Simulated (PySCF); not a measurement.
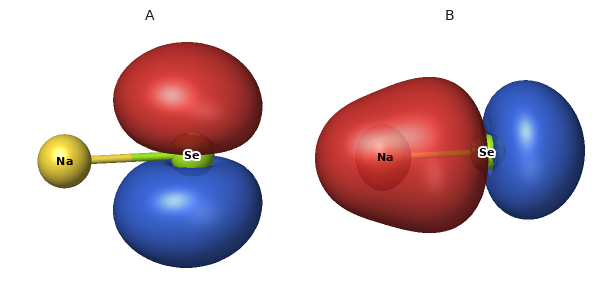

*NaSe (charge −1). Two frontier orbitals, each drawn at the value that holds 80 % of its norm (blue and red are the two phases), in no order; of a degenerate pair one member is drawn.*

Computed with PBE0/aug-pcseg-1, non-relativistic, at a bond length of 2.543 Å (PySCF).

### Label each orbital by symmetry, say whether it is occupied, and order them by energy.

Orbital B: σ, occupied, −0.43 eV; mainly on Se (85 %).
Orbital A: π, occupied, 0.17 eV; mainly on Se (95 %).
